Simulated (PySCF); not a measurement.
C6H8O3: NMR shielding calculation

C6H8O3, computed with GIAO PBE0/pcSseg-1 NMR shielding, non-relativistic, gas phase (PySCF 2.14.0).

The geometry comes from this level: GFN2-xTB, MD frame at 800 fs, 600 K. It belongs to a series of runs on one base structure; here: MD frame at 800 fs, 600 K. Figures and captions count atoms from 1; the log counts them from 0 in places.

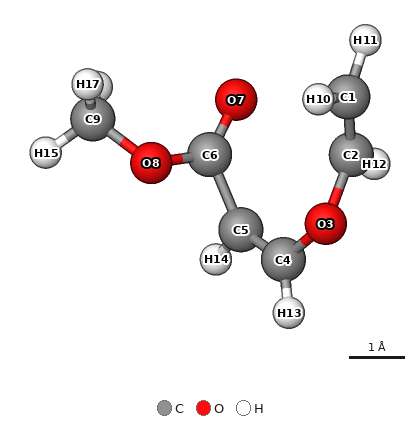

The input geometry (ball-and-stick view, seen at a tilt; atoms are numbered from 1 in the order of the input). Bond lengths as drawn: C–C 1.32 to 1.50 Å, C–H 1.01 to 1.12 Å and C–O 1.20 to 1.43 Å.

Input file
```
{"job": {"kind": "nmr", "xc": "PBE0", "basis": "pcSseg-1", "pop": false}, "charge": 0, "multiplicity": 1}
C      1.417600     1.677600     1.749700
C      1.289300     0.658300     0.885600
O      1.009600    -0.663600     1.346800
C      0.035500    -1.322200     0.688200
C     -0.995500    -0.770500     0.081900
C     -1.605400     0.581500     0.325100
O     -1.290500     1.642300    -0.139800
O     -2.428900     0.330800     1.299300
C     -3.570700     1.097900     1.403900
H      1.152600     1.559100     2.752400
H      1.618000     2.752400     1.487200
H      1.415600     0.562000    -0.210100
H      0.234600    -2.308400     0.818900
H     -1.654900    -1.301600    -0.624300
H     -4.431800     0.438000     1.437500
H     -3.773100     1.735000     0.582500
H     -3.443900     1.685600     2.292400
```

The first line tells a small driver script what to run in PySCF; the rest is the geometry in Å.

Machine: 1 CPU thread, shared host.

Command:
```bash
OMP_NUM_THREADS=1 python <driver script> task.json out
```

Output
```
coarse grid: 14736 points
cycle   1  E = -458.1860430199  dE =  1.691e+00  |g| = 9.767e-01  |ddm| = 3.725e+00
cycle   2  E = -457.8186987427  dE =  3.673e-01  |g| = 1.717e+00  |ddm| = 1.756e+00
cycle   3  E = -458.3466456549  dE = -5.279e-01  |g| = 3.064e-01  |ddm| = 1.277e+00
cycle   4  E = -458.3639010978  dE = -1.726e-02  |g| = 9.384e-02  |ddm| = 2.542e-01
cycle   5  E = -458.3653590275  dE = -1.458e-03  |g| = 2.427e-02  |ddm| = 6.343e-02
cycle   6  E = -458.3654888567  dE = -1.298e-04  |g| = 7.942e-03  |ddm| = 2.474e-02
cycle   7  E = -458.3655014630  dE = -1.261e-05  |g| = 2.926e-03  |ddm| = 7.206e-03
cycle   8  E = -458.3655033919  dE = -1.929e-06  |g| = 6.294e-04  |ddm| = 2.185e-03
final grid: 143848 points
cycle   9  E = -458.4518207712  dE = -2.572e-05  |g| = 1.640e-02  |ddm| = 2.864e-02
cycle  10  E = -458.4517362880  dE =  8.448e-05  |g| = 2.712e-02  |ddm| = 2.537e-02
cycle  11  E = -458.4518667453  dE = -1.305e-04  |g| = 3.711e-03  |ddm| = 1.796e-02
cycle  12  E = -458.4518696124  dE = -2.867e-06  |g| = 5.578e-04  |ddm| = 2.821e-03
cycle  13  E = -458.4518696666  dE = -5.416e-08  |g| = 1.828e-04  |ddm| = 4.676e-04
cycle  14  E = -458.4518696721  dE = -5.488e-09  |g| = 8.744e-05  |ddm| = 1.774e-04
cycle  15  E = -458.4518696736  dE = -1.499e-09  |g| = 1.886e-05  |ddm| = 7.292e-05
cycle  16  E = -458.4518696736  dE = -7.060e-11  |g| = 6.068e-06  |ddm| = 1.768e-05
```

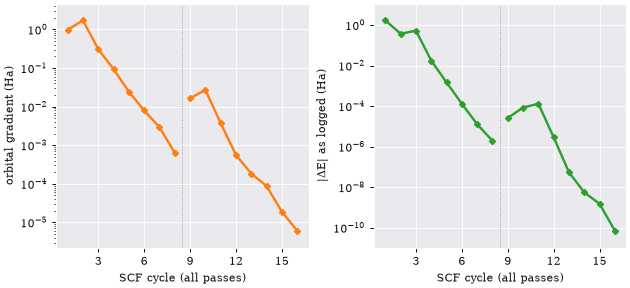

Convergence of the self-consistent field: orbital gradient and size of the energy change against the SCF cycle. The dotted line marks the change from a coarse to the final integration grid. The first 8 cycles use a coarse grid, the final grid takes over at cycle 9, and the field converges after 16 cycles in all.

```
converged SCF energy = -458.4518696736

GIAO shielding tensors (ppm)
atom      isotropic    diamagn.    paramagn.     s11        s22        s33       span
  0 C       78.172     255.666    -177.493    -22.716     90.012    167.220    189.936
  1 C       19.694     259.344    -239.650    -79.086     51.238     86.930    166.016
  2 O      118.068     398.323    -280.255     33.448    102.522    218.234    184.786
  3 C       41.716     248.413    -206.697    -44.481     52.744    116.887    161.368
  4 C       76.302     260.357    -184.055    -15.212     94.749    149.368    164.580
  5 C       13.883     256.712    -242.829    -90.984     56.509     76.125    167.109
  6 O     -127.182     406.011    -533.194   -449.422   -239.832    307.706    757.128
  7 O      171.278     403.224    -231.946     24.400    217.306    272.126    247.726
  8 C      139.729     239.372     -99.643    110.558    118.732    189.897     79.339
  9 H       26.990      32.347      -5.357     23.647     26.938     30.385      6.738
 10 H       25.988      29.210      -3.222     23.832     25.326     28.806      4.974
 11 H       24.551      32.955      -8.404     21.995     25.031     26.626      4.631
 12 H       26.437      33.351      -6.913     23.415     26.846     29.050      5.636
 13 H       26.336      31.577      -5.241     25.140     25.721     28.146      3.006
 14 H       28.347      26.109       2.237     23.728     26.665     34.647     10.919
 15 H       28.450      27.683       0.766     25.301     26.627     33.421      8.120
 16 H       28.262      26.685       1.577     23.435     26.555     34.797     11.362
```

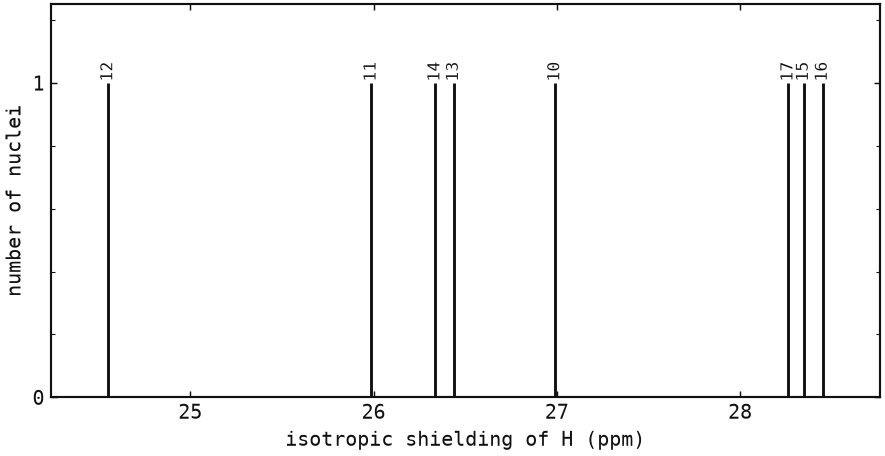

Isotropic shieldings of the hydrogen nuclei in this fixed geometry, labelled by atom number; shielding grows to the right, so chemical shift grows to the left. The least shielded is H12 (24.6 ppm), the most shielded H16 (28.4 ppm).

Results in brief

| quantity | value |
| --- | --- |
| outcome | converged |
| total energy | −458.451870 hartree |
| HOMO | −6.66 eV |
| LUMO | −0.17 eV |
| dipole moment | 2.40 D |
| isotropic shielding, C | 13.9 to 139.7 ppm |
| isotropic shielding, O | −127.2 to 171.3 ppm |
| isotropic shielding, H | 24.6 to 28.4 ppm |
| wall time | 80 s |
| peak memory | 0.95 GiB |

Hardware: one thread of Intel Xeon at 2.5 GHz. The machine was shared with other jobs.
